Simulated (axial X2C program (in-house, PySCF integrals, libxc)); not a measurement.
Relativistic diatomic calculation for SgSe⁻

SgSe⁻, single determinant with Ω = 1/2. The distance is the PBE0 minimum at charge −1. Computed at this level: expectation values, HF and Kohn-Sham, two-component X2C with atomic mean-field Coulomb and Gaunt terms, Sg dyall-acv3z, Se dyall-acv3z (cores contracted) (axial X2C program (in-house, PySCF integrals, libxc)).

### Output
```
two-component X2C + atomic mean field  PBE0
basis functions 349  fitting functions 1646  grid points 5801
iter        total energy     max residual
   1     -43095.493848631     9.04e+00
   2     -43095.814157926     3.16e-03
   3     -43095.813554098     4.66e-03
   4     -43095.814403644     9.67e-04
   5     -43095.814427999     6.75e-04
   6     -43095.814441477     2.26e-04
   7     -43095.814443146     3.32e-05
   8     -43095.814443161     7.20e-06
   9     -43095.814443166     4.83e-06
  10     -43095.814443168     3.38e-06
  11     -43095.814443169     1.35e-06
converged
one-electron -59832.24282686  Coulomb 16706.99015961  exact exchange -179.35072561  xc functional -552.28368335  nuclear repulsion 812.93890373  atomic mean-field constant -51.86627069
```

### Expectation values by level of theory

| quantity | PBE0 | HF | PBE | BP86 | B3LYP |
| --- | --- | --- | --- | --- | --- |
| effective field for an electron dipole moment (GV/cm) | 158 | 259 | 106 | 103 | 123 |
| field gradient at the first nucleus (a.u.) | −2.85 | −6.60 | −1.36 | −1.42 | −2.63 |
| field gradient at the second nucleus (a.u.) | −0.416 | −0.595 | −0.362 | −0.378 | −0.376 |
| A∥/gI, first nucleus (MHz) | −2890 | 6580 | −3920 | −3910 | −3680 |
| A∥/gI, second nucleus (MHz) | −245 | −299 | −265 | −261 | −227 |

Each column comes from one determinant with 3 or more unpaired spinors, which can mix states, in a basis with contracted cores. The levels disagree widely: the effective field runs from 103 to 259 GV/cm, A∥/gI at the first nucleus runs from −3920 to 6580 MHz and the field gradient at the first nucleus runs from −6.60 to −1.36 a.u. They may not all have settled in the same state, and these values aren't reliable properties of the molecule.

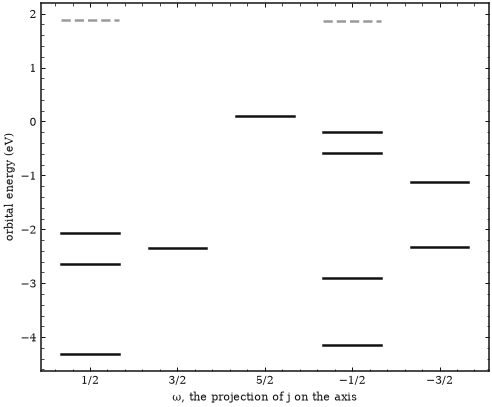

Figure 1. Orbital energies (PBE0) near the frontier at 2.35 Å, filled (solid) and empty (dashed). The highest filled spinor (5/2; 97 % Sg d) lies at 0.09 eV, the lowest empty one (−1/2; 97 % Sg p) at 1.87 eV. A filled level above zero is held only by the finite basis .

### Input file
```
{"zs": [106, 34], "q": -1, "bas": ["dyall-acv3z", "dyall-acv3z"], "r0": 2.35, "levels": ["PBE0", "HF", "PBE", "BP86", "B3LYP"], "nst": 2}
```

The line is the task of a batch: nuclear charges, charge, bases, the levels to run, a first guess of the distance and further settings. This report covers the levels named above. The log is that of the reference distance.

Launched within a batch (the task file carries these settings):
```bash
python <driver script> task.json out
```

### Results in brief

- outcome: converged; the levels of theory disagree widely; a filled level lies above zero
- hardware: 1 thread of Intel Xeon (Granite Rapids), 144 GiB of memory available, shared host
- wall time: 19 s
- peak memory: 0.84 GiB

### Remarks

The highest filled level (PBE0, up to 0.09 eV) lies above zero. That is common for anions, where the functional's self-interaction leaves the outer electrons unbound; only the finite basis holds them, so such levels depend on it.
